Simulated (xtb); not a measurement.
# CH4BN3 (SMILES N#CB(N)N): GFN-FF

Aim: the energy change on altering one bond length of CH4BN3 at GFN-FF, from 2 runs. 

The calculation is run with xtb 6.7.1.

1 further run of the same task is left out (set aside as unsound or not needed).

### 1 The molecule

CH4BN3 has 9 atoms, charge 0, and is taken as a singlet. SMILES: `N#CB(N)N`. The coordinates come from a GFN2-xTB relaxation.

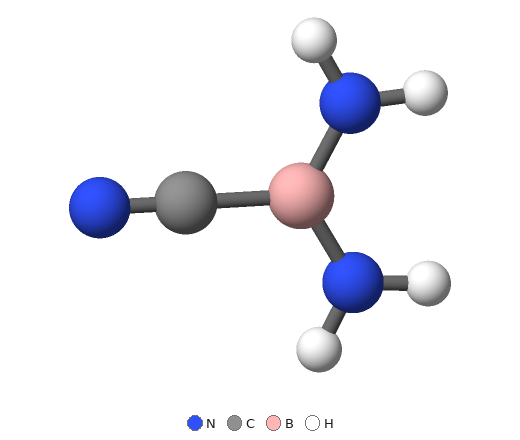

Viewed from a chosen angle; nitrogen blue, carbon grey, boron pink, hydrogen white.

### 2 Energy and gradient at GFN-FF

File xtb.inp:

```
$chrg 0
$spin 0
$end
```

File mol.xyz:

```xyz
9

N      1.94828    -1.99170     0.04747
C      1.14419    -1.17323     0.02752
B      0.06907    -0.07232     0.00125
N      0.25421     1.03316    -0.83873
N     -1.05961    -0.20884     0.81940
H     -0.40234     1.79032    -0.90480
H      1.05665     1.14769    -1.43043
H     -1.21048    -0.99431     1.42543
H     -1.79998     0.46924     0.85288
```

On the command line:

```
$ xtb --grad --input xtb.inp --gfnff -- mol.xyz > out.txt
```

The log of the run (excerpt; [...] marks lines left out):

```text
* xtb version 6.7.1
[...]
         ::                     SUMMARY                     ::
         :::::::::::::::::::::::::::::::::::::::::::::::::::::
         :: total energy              -1.580495307505 Eh    ::
         :: gradient norm              0.046058947109 Eh/a0 ::
         ::.................................................::
         :: bond energy               -1.608537093269 Eh    ::
         :: angle energy               0.005131215386 Eh    ::
         :: torsion energy             0.000000185630 Eh    ::
         :: repulsion energy           0.088189377694 Eh    ::
         :: electrostat energy        -0.063872410100 Eh    ::
         :: dispersion energy         -0.003182686174 Eh    ::
         :: HB energy                 -0.000000008448 Eh    ::
         :: XB energy                  0.000000000000 Eh    ::
         :: bonded atm energy          0.001776111776 Eh    ::
         :: external energy            0.000000000000 Eh    ::
         :: add. restraining           0.000000000000 Eh    ::
         :: total charge               0.000000000000 e     ::
[...]
molecular dipole:
                 x           y           z       tot (Debye)
 q only:       -1.142       1.167      -0.028       4.151
           -------------------------------------------------
          | TOTAL ENERGY               -1.580495307505 Eh   |
          | GRADIENT NORM               0.046058947109 Eh/α |
           -------------------------------------------------
########################################################################
[WARNING] Runtime exception occurred
-1- gfnff_setup: Could not read topology file.
########################################################################
[...]
```

Standard error:

```text
normal termination of xtb
```

Run time: 0.028 s. Hardware: 1 thread of Intel Xeon Platinum 8259CL at 2.50GHz (Skylake/Cascade Lake), shared host.

### 3 The distorted shape

File coord:

```
$coord angs
     2.1095690    -2.1568580     0.0514110  N
     1.3054790    -1.3383880     0.0314610  C
     0.0690700    -0.0723200     0.0012500  B
     0.2542100     1.0331600    -0.8387300  N
    -1.0596100    -0.2088400     0.8194000  N
    -0.4023400     1.7903200    -0.9048000  H
     1.0566500     1.1476900    -1.4304300  H
    -1.2104800    -0.9943100     1.4254300  H
    -1.7999800     0.4692400     0.8528800  H
$end
```

On the command line:

```
$ xtb coord --grad --gff -c 0 --uhf 0 > coord.out
```

The log of the run (excerpt; [...] marks lines left out):

```text
* xtb version 6.7.1
[...]
         ::                     SUMMARY                     ::
         :::::::::::::::::::::::::::::::::::::::::::::::::::::
         :: total energy              -1.562411663632 Eh    ::
         :: gradient norm              0.117355633057 Eh/a0 ::
         ::.................................................::
         :: bond energy               -1.583804924037 Eh    ::
         :: angle energy               0.005022444514 Eh    ::
         :: torsion energy             0.000000152367 Eh    ::
         :: repulsion energy           0.082482057178 Eh    ::
         :: electrostat energy        -0.064248102809 Eh    ::
         :: dispersion energy         -0.003098530329 Eh    ::
         :: HB energy                 -0.000000014109 Eh    ::
         :: XB energy                  0.000000000000 Eh    ::
         :: bonded atm energy          0.001235253592 Eh    ::
         :: external energy            0.000000000000 Eh    ::
         :: add. restraining           0.000000000000 Eh    ::
         :: total charge              -0.000000000000 e     ::
[...]
molecular dipole:
                 x           y           z       tot (Debye)
 q only:       -1.186       1.212      -0.029       4.312
           -------------------------------------------------
          | TOTAL ENERGY               -1.562411663632 Eh   |
          | GRADIENT NORM               0.117355633057 Eh/α |
           -------------------------------------------------
########################################################################
[WARNING] Runtime exception occurred
-1- gfnff_setup: Could not read topology file.
########################################################################
[...]
```

Standard error:

```text
normal termination of xtb
```

It took 0.03 s on 1 thread of Intel Xeon Platinum 8259CL at 2.50GHz (Skylake/Cascade Lake), shared host.

### 4 Outcome

At GFN-FF:

| quantity | value |
| --- | --- |
| first shape: steric energy (arbitrary zero) | -1.58050 Eh |
| first shape: dipole moment (from atomic charges) | 4.15 D |
| first shape: dispersion energy | -8.36 kJ/mol |
| first shape: largest force on an atom | 1.598 eV/Å |
| distorted shape: steric energy (arbitrary zero) | -1.56241 Eh |
| distorted shape: dipole moment (from atomic charges) | 4.31 D |
| distorted shape: dispersion energy | -8.14 kJ/mol |
| distorted shape: largest force on an atom | 4.469 eV/Å |
| energy change with the C2–B3 bond stretched from 1.539 to 1.770 Å | 0.492 eV |

With the C2–B3 bond stretched from 1.539 to 1.770 Å the energy rises by 0.49 eV (11.3 kcal/mol). The first shape isn't relaxed at this level, so the change isn't measured from a minimum. The largest force (first shape) is 1.60 eV/Å: the shape isn't a stationary point for this species at this level.
